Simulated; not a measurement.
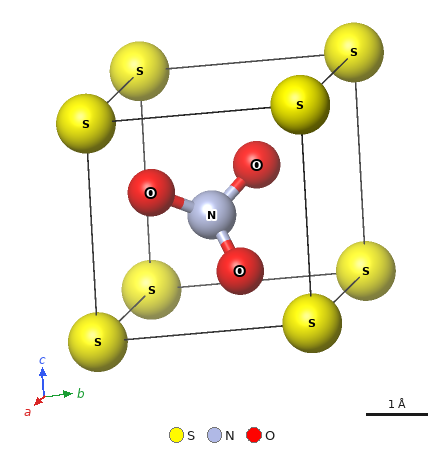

We look at a ball-and-stick model of the crystal slightly off an axis. The simulation cell is outlined; an atom on or near a face, edge or corner is repeated at each equivalent position.

```yaml
crystal:
  lattice:
    - [2.48985, 1.43752, 2.76983]
    - [-2.48985, 1.43752, 2.76983]
    - [0.00000, -2.87503, 2.76983]
  atoms:
    - { symbol: S, position: [0.00000, 0.00000, 0.00000] }
    - { symbol: N, position: [0.40500, 0.40500, 0.40500] }
    - { symbol: O, position: [0.56500, 0.17200, 0.56500] }
    - { symbol: O, position: [0.56500, 0.56500, 0.17200] }
    - { symbol: O, position: [0.17200, 0.56500, 0.56500] }
```

All computed values are from DFT, PAW plane waves, r2SCAN. Settings: a plane-wave cutoff of 500 eV, 9×9×9 k-mesh, Fermi-Dirac smearing of 0.03 eV, no spin polarisation. The pressure of the cell is 36 GPa.

> How are the electrons shared out in a Bader analysis?

S +0.39 e; N +1.14 e; O -0.51 e.

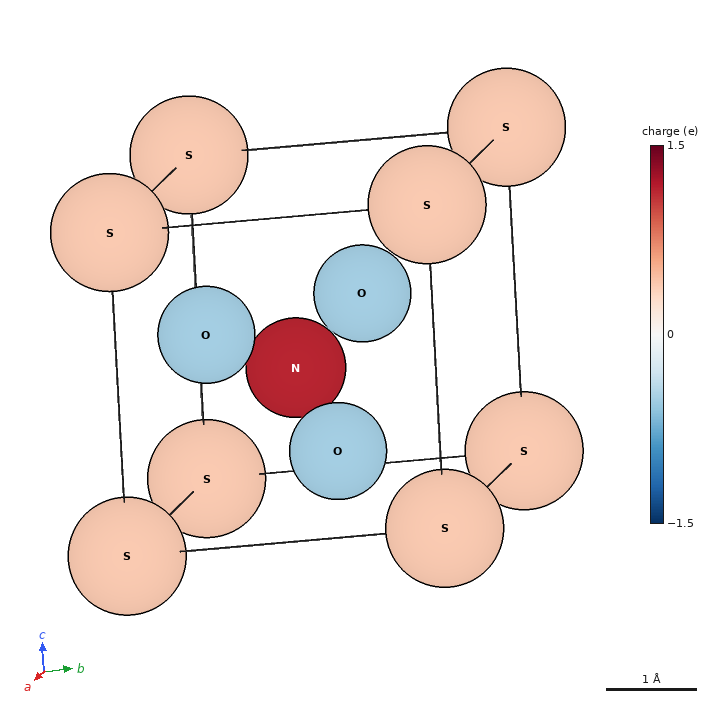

The atoms coloured by those charges.

What is drawn is a generated cell, made by putting these elements into a known structure type (the compound may or may not exist in this form); it hasn't been relaxed. The program was used for an electronic-structure calculation on it.

At this level of theory the cell isn't at rest (compressed, at 36 GPa and forces up to 11.6 eV/Å), so its distances can differ from those at equilibrium, the more so the softer the solid.

Time and hardware: the run behind this (5 atoms in its input) took 74 s (wall time) on one thread of Arm Neoverse V2, with a peak memory of 0.5 GiB. Command: `dft run input.yaml --threads 1 --pin off --max-ram 2560MiB --backend cpu --events-out ev --progress --plain --runs-dir out`. The host was shared, so the time is rough. The program was a development build.
